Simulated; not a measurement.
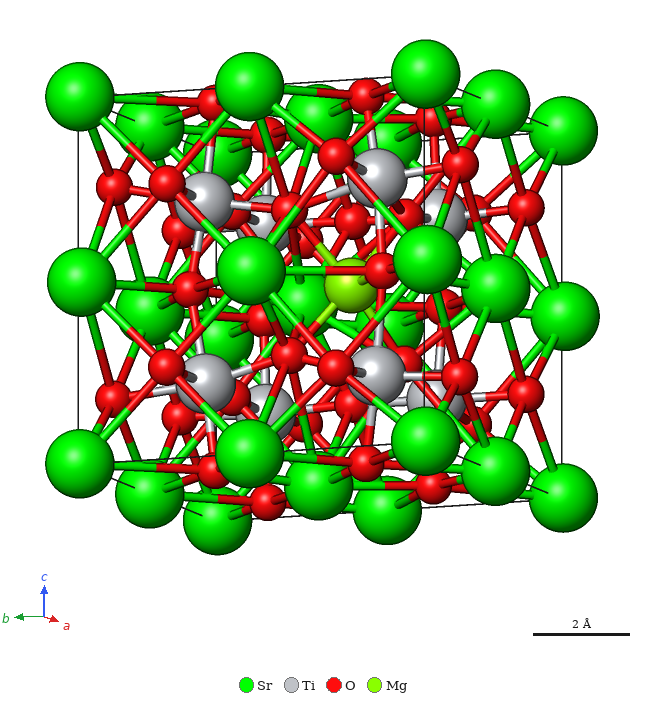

*The input geometry (ball-and-stick view of the cell of the calculation, seen at an oblique angle).*

# Single-point calculation of Sr$_{8}$Ti$_{8}$MgO$_{24}$ (charge +2) (part 1 of 2)

- system: Sr$_{8}$Ti$_{8}$MgO$_{24}$ (defect cell, 41 atoms in the cell, total charge +2)
- method: DFT, HSE06, PAW, plane waves (unnamed code)

Input
```yaml
crystal:
  lattice:
    - [7.782821, 0.000000, 0.000000]
    - [0.000000, 7.782821, 0.000000]
    - [0.000000, 0.000000, 7.782821]
  atoms:
    - { symbol: Sr, position: [0.990929, 0.992082, 0.000363] }
    - { symbol: Sr, position: [0.989505, 0.986392, 0.494737] }
    - { symbol: Sr, position: [0.990225, 0.501044, 0.997612] }
    - { symbol: Sr, position: [0.994768, 0.498378, 0.496256] }
    - { symbol: Sr, position: [0.500636, 0.992827, 0.997339] }
    - { symbol: Sr, position: [0.503136, 0.993144, 0.495731] }
    - { symbol: Sr, position: [0.506727, 0.506943, 0.990328] }
    - { symbol: Sr, position: [0.561596, 0.572436, 0.496544] }
    - { symbol: Ti, position: [0.230285, 0.230423, 0.230604] }
    - { symbol: Ti, position: [0.224746, 0.224861, 0.766683] }
    - { symbol: Ti, position: [0.255276, 0.733261, 0.243762] }
    - { symbol: Ti, position: [0.253769, 0.736330, 0.738582] }
    - { symbol: Ti, position: [0.734201, 0.256236, 0.244200] }
    - { symbol: Ti, position: [0.737330, 0.254314, 0.737813] }
    - { symbol: Ti, position: [0.760885, 0.760889, 0.240884] }
    - { symbol: Ti, position: [0.760725, 0.760937, 0.756145] }
    - { symbol: O, position: [0.279895, 0.279626, 0.002104] }
    - { symbol: O, position: [0.195379, 0.197839, 0.508532] }
    - { symbol: O, position: [0.252893, 0.705071, 0.005138] }
    - { symbol: O, position: [0.261063, 0.780930, 0.503542] }
    - { symbol: O, position: [0.706766, 0.254871, 0.005340] }
    - { symbol: O, position: [0.781111, 0.254645, 0.503297] }
    - { symbol: O, position: [0.761258, 0.755500, 0.999567] }
    - { symbol: O, position: [0.764556, 0.767694, 0.499960] }
    - { symbol: O, position: [0.997686, 0.254616, 0.216791] }
    - { symbol: O, position: [0.994623, 0.252382, 0.793266] }
    - { symbol: O, position: [0.007191, 0.747675, 0.251083] }
    - { symbol: O, position: [0.006971, 0.746424, 0.750744] }
    - { symbol: O, position: [0.494822, 0.254902, 0.304512] }
    - { symbol: O, position: [0.493884, 0.250693, 0.704727] }
    - { symbol: O, position: [0.507706, 0.756699, 0.246551] }
    - { symbol: O, position: [0.507234, 0.756414, 0.753421] }
    - { symbol: O, position: [0.250327, 0.997362, 0.216608] }
    - { symbol: O, position: [0.247713, 0.994206, 0.793561] }
    - { symbol: O, position: [0.262740, 0.494428, 0.306791] }
    - { symbol: O, position: [0.260896, 0.493214, 0.702610] }
    - { symbol: O, position: [0.753550, 0.005721, 0.246934] }
    - { symbol: O, position: [0.753578, 0.005354, 0.754895] }
    - { symbol: O, position: [0.752627, 0.506598, 0.251059] }
    - { symbol: O, position: [0.751579, 0.505710, 0.748810] }
    - { symbol: Mg, position: [0.364681, 0.354673, 0.504731] }
  symmetry: { detect: false }
kpoints:
  mp_grid: { grid: [1, 1, 1], shift: [0.25, 0.25, 0.25] }
hamiltonian:
  xc: hse06
total_charge: 2
scf:
  occupations: { method: fermi_dirac, width: 0.01 }
output:
  forces: true
  eigenvalues: true
  populations: true
  charged_corrections: { epsilon: 300 }
  eigenstates: { kpoints: [[0.25, 0.25, 0.25]], e_range: [-6.0, 6.0], localisation: true }
  write_density: true
  write_potential: true
  elf: true
  volumetric_format: npy
```

Run on 8 threads of Intel Xeon @ 2.90GHz, 16 GiB of memory available, shared host.

Command:
```bash
dft run in.yaml --threads 8 --pin off --max-ram 15200MiB --runs-dir r --events-out ev --progress --plain
```

The program's output
```
Pseudopotentials: kind: paw
Functional definition: HSE06
  parameter a = 0.25
  parameter omega = 0.11/bohr
  exchange = pbe_x - a*pbe_x_sr(omega) + a*exact_x_sr(omega)
  correlation = pbe_c
Crystal: 41 atoms, lattice volume = 471.423 Å³
Basis set: ecut = 420 eV, 9171 PW (Γ), exchange–correlation on 108×108×108 points (8 copies of the dense FFT grid, shifted against one another)
Bands: 205, of which v1, the nominal top of the filled ones, is band 164 counted from 1 (163 counted from 0)
Symmetry: 1 space group operations
k-points: 1
Non-local potential: Sr, projectors of the file, l = 0: 3, l = 1: 2, l = 2: 2
Non-local potential: Ti, projectors of the file, l = 0: 3, l = 1: 2, l = 2: 3, l = 3: 1
Non-local potential: O, projectors of the file, l = 0: 2, l = 1: 2, l = 2: 1
Non-local potential: Mg, projectors of the file, l = 0: 3, l = 1: 2, l = 2: 1
PAW form: soft (Blöchl's): semilocal exchange-correlation on the pseudo side does not see the compensation charge
PAW frozen core: Sr, regenerated for the run's functional, and the local potential with it (the file was generated under x = pbe(κ = 0.804, μ = 0.2195149727645171), c = pbe(β = 0.06672455060314922))
PAW frozen core: Ti, regenerated for the run's functional, and the local potential with it (the file was generated under x = pbe(κ = 0.804, μ = 0.2195149727645171), c = pbe(β = 0.06672455060314922))
PAW frozen core: O, regenerated for the run's functional, and the local potential with it (the file was generated under x = pbe(κ = 0.804, μ = 0.2195149727645171), c = pbe(β = 0.06672455060314922))
PAW frozen core: Mg, regenerated for the run's functional, and the local potential with it (the file was generated under x = pbe(κ = 0.804, μ = 0.2195149727645171), c = pbe(β = 0.06672455060314922))
PAW one-centre angular grid: Sr, 110 points (default); XC on 64 Gauss nodes
PAW one-centre angular grid: Ti, 590 points (default); XC on 64 Gauss nodes
PAW one-centre angular grid: O, 110 points (default); XC on 96 Gauss nodes
PAW one-centre angular grid: Mg, 110 points (default); XC on 96 Gauss nodes
Initial density: superposition of atomic densities (neutral atoms scaled as one to the charged cell's electrons: chi_scale 0, normalization atom), corrected by the library's trained network
Initial wavefunctions: pseudopotential atomic-orbital guess
Functional: x = pbe(κ = 0.804, μ = 0.2195149727645171), c = pbe(β = 0.06672455060314922), warm-up for x = pbe(κ = 0.804, μ = 0.2195149727645171) + 0.25 (exact − pbe) at short range (hse, ω = 0.20786987370883472 Å⁻¹), c = pbe(β = 0.06672455060314922); HSE06 as pw.x's `hse` composes it (authors' and Libxc's form: `xc: wpbeh`)
SCF iter   1: F=—  HF=-63981.069279 eV  |F-HF|=—  |Δ(HF+E_count)|=         —  Δρ=1.05e-2  dr2=4.00e-1  ethr=1.77e-3  ⟨swp⟩=20.0  Hψ=947  notcnv=1
preconditioner: auto → none  [insulator: Δε(μ)=2.767 eV  Ē_g=12.162 eV  σ=0.010 eV  W_gap=1.00  n_scr=146 (ndim 8)  ℏωp=26.5 eV  f_vac=0.000  D(μ)=0.00/eV (n_scr^D=0)]
iter 2 solved again at ethr=9.37e-6 eV; its pass at ethr=1.22e-4 eV (dr2=3.07e-2 eV) is discarded
SCF iter   2: F=—  HF=-63980.964619 eV  |F-HF|=—  |Δ(HF+E_count)|=   1.05e-1  Δρ=3.05e-3  dr2=3.15e-2  ethr=9.37e-6  ⟨swp⟩=4.0  Hψ=1031  notcnv=0  defer=3
SCF iter   3: F=—  HF=-63980.963675 eV  |F-HF|=—  |Δ(HF+E_count)|=   9.44e-4  Δρ=1.23e-3  dr2=3.91e-3  ethr=9.37e-6  ⟨swp⟩=7.0  Hψ=520  notcnv=0  defer=1
SCF iter   4: F=-63980.965302 eV  HF=-63980.965235 eV  |F-HF|=6.77e-5  |Δ(HF+E_count)|=   1.56e-3  Δρ=2.28e-4  dr2=1.18e-4  ethr=1.19e-6  ⟨swp⟩=6.0  Hψ=543  notcnv=0  defer=3
SCF 1 stopped early in 4 iterations: F = -63980.965302 eV  dr2 = 1.18e-4
  greatest PAW one-centre occupation: 1.000 electrons in one spin orbital (limit 2), on the Mg atom at site 40 (counted from 0), in its partial waves of l = 1
Initial density: handed on by an earlier stage of this run
Initial wavefunctions: those handed on with the density
Functional: x = pbe(κ = 0.804, μ = 0.2195149727645171) + 0.25 (exact − pbe) at short range (hse, ω = 0.20786987370883472 Å⁻¹), c = pbe(β = 0.06672455060314922); HSE06 as pw.x's `hse` composes it (authors' and Libxc's form: `xc: wpbeh`)
Exchange kernel: α = 0.2500, screened, ω = 0.2079 Å⁻¹, Wigner–Seitz truncation, v(0) = 760.8953 eV·Å³, q-mesh 1×1×1, nearest image of the exchange supercell L = 7.78 Å, pair-density grid 40×40×40, without the augmentation charges, whose exchange is taken in its separable form (sized by the pseudopotential files, 54×54×54 at the most)
Frozen-core exchange: fock
SCF iter   1: F=—  HF=-63996.588426 eV  |F-HF|=—  |Δ(HF+E_count)|=         —  Δρ=2.72e-2  dr2=5.20e0  ethr=3.60e-7  ⟨swp⟩=15.0  Hψ=1248  notcnv=0
preconditioner: auto → none  [insulator: Δε(μ)=5.112 eV  Ē_g=15.090 eV  σ=0.010 eV  W_gap=1.00  n_scr=146 (ndim 8)  ℏωp=26.5 eV  f_vac=0.001  D(μ)=0.00/eV (n_scr^D=0)]
SCF iter   2: F=—  HF=-63996.129043 eV  |F-HF|=—  |Δ(HF+E_count)|=   4.59e-1  Δρ=2.95e-2  dr2=4.42e0  ethr=3.60e-7  ⟨swp⟩=7.0  Hψ=1153  notcnv=0  defer=41
SCF iter   3: F=—  HF=-63995.247718 eV  |F-HF|=—  |Δ(HF+E_count)|=   8.81e-1  Δρ=4.23e-3  dr2=1.08e-1  ethr=3.60e-7  ⟨swp⟩=9.0  Hψ=1036  notcnv=0  defer=2
SCF iter   4: F=—  HF=-63995.448896 eV  |F-HF|=—  |Δ(HF+E_count)|=   2.01e-1  Δρ=3.33e-3  dr2=7.11e-2  ethr=3.60e-7  ⟨swp⟩=5.0  Hψ=884  notcnv=0
SCF iter   5: F=—  HF=-63995.433058 eV  |F-HF|=—  |Δ(HF+E_count)|=   1.58e-2  Δρ=1.29e-3  dr2=8.18e-3  ethr=3.60e-7  ⟨swp⟩=5.0  Hψ=779  notcnv=0
SCF iter   6: F=—  HF=-63995.434274 eV  |F-HF|=—  |Δ(HF+E_count)|=   1.22e-3  Δρ=8.24e-4  dr2=1.73e-3  ethr=3.60e-7  ⟨swp⟩=4.0  Hψ=666  notcnv=0
SCF iter   7: F=—  HF=-63995.433890 eV  |F-HF|=—  |Δ(HF+E_count)|=   3.84e-4  Δρ=3.38e-4  dr2=4.23e-4  ethr=3.60e-7  ⟨swp⟩=4.0  Hψ=421  notcnv=0
SCF iter   8: F=-63995.433788 eV  HF=-63995.433821 eV  |F-HF|=3.30e-5  |Δ(HF+E_count)|=   6.88e-5  Δρ=4.10e-5  dr2=9.31e-5  ethr=1.05e-7  ⟨swp⟩=3.0  Hψ=401  notcnv=0
SCF 2 stopped early in 8 iterations: F = -63995.433788 eV  dr2 = 9.31e-5
  Residual-converged pass: ⟨swp⟩=5.0  Hψ=695  notcnv=0  max |occ|·‖R‖ = 4.9e-6 eV (tolerance 6.7e-6 eV)  dr2=9.32e-5  dr2_onsite=5.89e-7  max |Δocc| = 0.0e0
hybrid outer 1: dexx = +2.289e-1 eV, tail = 4.89e-4 eV
SCF iter   1: F=—  HF=-63995.429360 eV  |F-HF|=—  |Δ(HF+E_count)|=         —  Δρ=2.25e-4  dr2=3.06e-4  ethr=7.45e-7  ⟨swp⟩=6.0  Hψ=474  notcnv=0
preconditioner: auto → none  [insulator: Δε(μ)=4.342 eV  Ē_g=14.443 eV  σ=0.010 eV  W_gap=1.00  n_scr=146 (ndim 8)  ℏωp=26.5 eV  f_vac=0.001  D(μ)=0.00/eV (n_scr^D=0)]
SCF iter   2: F=—  HF=-63995.429298 eV  |F-HF|=—  |Δ(HF+E_count)|=   6.20e-5  Δρ=3.88e-5  dr2=8.38e-6  ethr=8.90e-8  ⟨swp⟩=3.0  Hψ=420  notcnv=0
SCF iter   3: F=—  HF=-63995.429306 eV  |F-HF|=—  |Δ(HF+E_count)|=   7.96e-6  Δρ=2.99e-5  dr2=4.36e-6  ethr=1.95e-9  ⟨swp⟩=5.0  Hψ=514  notcnv=0
SCF iter   4: F=—  HF=-63995.429305 eV  |F-HF|=—  |Δ(HF+E_count)|=   7.45e-7  Δρ=9.61e-6  dr2=2.33e-7  ethr=1.17e-9  ⟨swp⟩=3.0  Hψ=389  notcnv=0
SCF iter   5: F=—  HF=-63995.429305 eV  |F-HF|=—  |Δ(HF+E_count)|=   3.59e-7  Δρ=5.69e-6  dr2=2.28e-7  ethr=5.36e-11  ⟨swp⟩=6.0  Hψ=585  notcnv=0  defer=1
SCF iter   6: F=—  HF=-63995.429305 eV  |F-HF|=—  |Δ(HF+E_count)|=   1.36e-8  Δρ=4.44e-6  dr2=1.78e-7  ethr=5.36e-11  ⟨swp⟩=4.0  Hψ=454  notcnv=0
SCF iter   7: F=-63995.429305 eV  HF=-63995.429305 eV  |F-HF|=1.89e-9  |Δ(HF+E_count)|=   3.61e-8  Δρ=8.20e-7  dr2=2.79e-9  ethr=5.18e-11  ⟨swp⟩=3.0  Hψ=373  notcnv=0
SCF 3 converged in 7 iterations: F = -63995.429305 eV  dr2 = 2.79e-9
  Residual-converged pass: ⟨swp⟩=3.0  Hψ=492  notcnv=0  max |occ|·‖R‖ = 1.9e-6 eV (tolerance 2.0e-6 eV)  dr2=2.57e-9  dr2_onsite=1.96e-10  max |Δocc| = 0.0e0
hybrid outer 2: dexx = +9.623e-6 eV, tail = 6.27e-8 eV, Δε = 6.45e-3 eV (about 9.31e-5 eV left of the loop's levels), ΔF = 2.41e-2 eV/Å (tail 2.11e-3)
SCF iter   1: F=—  HF=-63995.429306 eV  |F-HF|=—  |Δ(HF+E_count)|=         —  Δρ=2.07e-6  dr2=2.31e-8  ethr=9.56e-11  ⟨swp⟩=11.0  Hψ=578  notcnv=0
preconditioner: auto → none  [insulator: Δε(μ)=4.338 eV  Ē_g=14.442 eV  σ=0.010 eV  W_gap=1.00  n_scr=146 (ndim 8)  ℏωp=26.5 eV  f_vac=0.001  D(μ)=0.00/eV (n_scr^D=0)]
SCF iter   2: F=-63995.429306 eV  HF=-63995.429306 eV  |F-HF|=1.11e-9  |Δ(HF+E_count)|=   6.41e-9  Δρ=7.91e-7  dr2=1.83e-9  ethr=6.85e-12  ⟨swp⟩=4.0  Hψ=394  notcnv=0
SCF 4 converged in 2 iterations: F = -63995.429306 eV  dr2 = 1.83e-9
  Residual-converged pass: ⟨swp⟩=3.0  Hψ=446  notcnv=0  max |occ|·‖R‖ = 1.1e-6 eV (tolerance 1.3e-6 eV)  dr2=1.95e-9  dr2_onsite=2.79e-10  max |Δocc| = 0.0e0
```

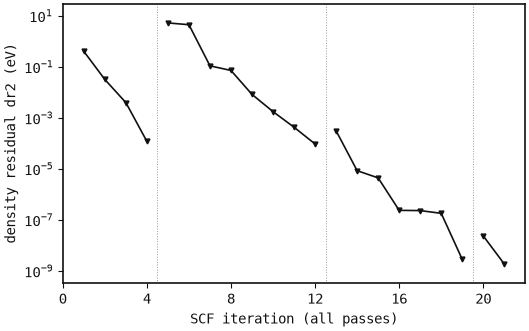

*Convergence of the self-consistent field: density residual dr2 against the SCF iteration. The run starts with a semilocal functional; after that each stretch between dotted lines is one SCF of the hybrid functional between two exact rebuilds of the exchange operator by the outer loop. Early passes are stopped at a loose threshold.*

The passes take 4, 8, 7 and 2 iterations.
